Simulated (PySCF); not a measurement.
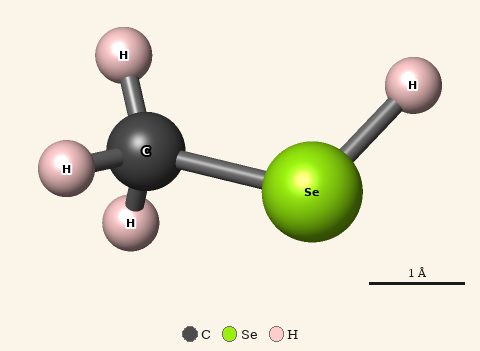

*The input geometry (ball-and-stick view, seen at a tilt).*

Bond lengths as drawn: C–H 1.11 to 1.12 Å, C–Se 1.97 Å and H–Se 1.60 Å.

Run report: CH4Se, NMR shielding calculation

CH4Se (Methane selenol), SMILES C[SeH], computed with GIAO KT2/pcSseg-1 NMR shielding, non-relativistic, gas phase (PySCF 2.14.0).

The geometry comes from this level: GFN2-xTB, MD frame at 11700 fs, 600 K. Figures and captions count atoms from 1; the log counts them from 0 in places.

**Log**
```
coarse grid: 22400 points
cycle   1  E = -2451.7950745464  dE = -1.072e+00  |g| = 4.851e-01  |ddm| = 2.103e+00
cycle   2  E = -2451.7667067545  dE =  2.837e-02  |g| = 4.188e-01  |ddm| = 6.520e-01
cycle   3  E = -2451.8015948505  dE = -3.489e-02  |g| = 2.326e-01  |ddm| = 5.782e-01
cycle   4  E = -2451.8174104129  dE = -1.582e-02  |g| = 2.890e-02  |ddm| = 2.395e-01
cycle   5  E = -2451.8177004221  dE = -2.900e-04  |g| = 1.411e-02  |ddm| = 6.191e-02
cycle   6  E = -2451.8177376253  dE = -3.720e-05  |g| = 1.586e-03  |ddm| = 1.578e-02
cycle   7  E = -2451.8177383456  dE = -7.203e-07  |g| = 3.888e-04  |ddm| = 2.490e-03
final grid: 45776 points
cycle   8  E = -2451.8177241609  dE =  4.125e-08  |g| = 5.266e-04  |ddm| = 1.326e-03
cycle   9  E = -2451.8177240462  dE =  1.147e-07  |g| = 7.978e-04  |ddm| = 1.813e-03
cycle  10  E = -2451.8177242670  dE = -2.209e-07  |g| = 7.593e-05  |ddm| = 1.058e-03
cycle  11  E = -2451.8177242682  dE = -1.161e-09  |g| = 1.831e-05  |ddm| = 6.216e-05
cycle  12  E = -2451.8177242683  dE = -1.064e-10  |g| = 2.278e-06  |ddm| = 1.967e-05
```

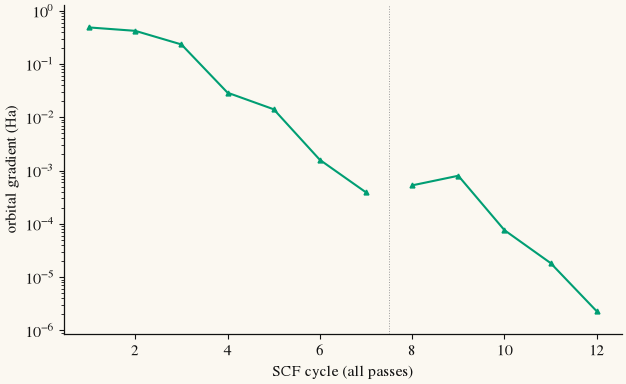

*Convergence of the self-consistent field: orbital gradient against the SCF cycle. The dotted line marks the change from a coarse to the final integration grid.*

The first 7 cycles use a coarse grid, the final grid takes over at cycle 8, and the field converges after 12 cycles in all.

```
converged SCF energy = -2451.8177242683

GIAO shielding tensors (ppm)
atom      isotropic    diamagn.    paramagn.     s11        s22        s33       span
  0 C      171.090     257.023     -85.932    150.597    166.828    195.846     45.249
  1 Se    1646.683    2998.185   -1351.501   1374.459   1692.306   1873.285    498.826
  2 H       28.925      28.868       0.058     23.991     26.280     36.505     12.513
  3 H       28.495      37.174      -8.679     21.206     26.764     37.514     16.308
  4 H       29.232      26.691       2.541     23.741     26.435     37.521     13.779
  5 H       27.147      25.153       1.994     19.712     24.782     36.947     17.235
```

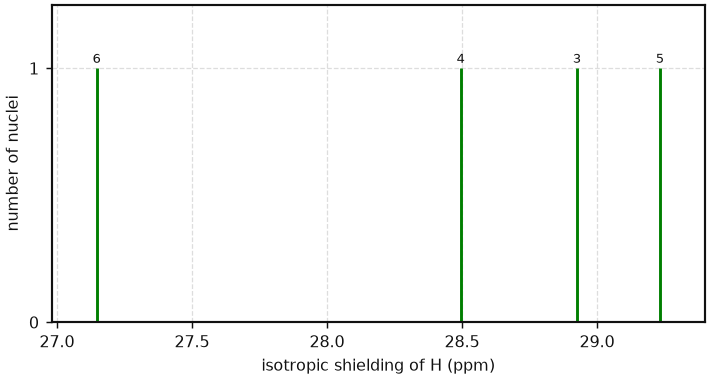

*Isotropic shieldings of the hydrogen nuclei in this fixed geometry, labelled by atom number; shielding grows to the right, so chemical shift grows to the left.*

The least shielded is H6 (27.1 ppm), the most shielded H5 (29.2 ppm).

This output came from the following input.

**Input file**
```
{"job": {"kind": "nmr", "xc": "KT2", "basis": "pcSseg-1", "pop": false}, "charge": 0, "multiplicity": 1}
C     -2.603031    -2.625776     4.971936
Se    -3.563255    -4.136864     4.144105
H     -1.747698    -2.781387     5.667960
H     -2.271263    -1.981227     4.132465
H     -3.292999    -1.976311     5.564340
H     -2.704711    -5.473434     4.289924
```

The first line tells a small driver script what to run in PySCF; the rest is the geometry in Å.

Launch command:
```bash
OMP_NUM_THREADS=1 python <driver script> task.json out
```

**Results in brief**

| quantity | value |
| --- | --- |
| outcome | converged |
| total energy | −2451.817724 hartree |
| HOMO | −5.26 eV |
| LUMO | −1.14 eV |
| dipole moment | 1.38 D |
| isotropic shielding, C | 171.1 ppm |
| isotropic shielding, Se | 1646.7 ppm |
| isotropic shielding, H | 27.1 to 29.2 ppm |
| hardware | 1 CPU thread, shared host |
| wall time | 6 s |
| peak memory | 0.32 GiB |

**Remarks**

Spin–orbit coupling is left out, which matters for the heavy atoms.

Hardware used: one thread of Arm Neoverse N1. The machine was shared with other jobs.
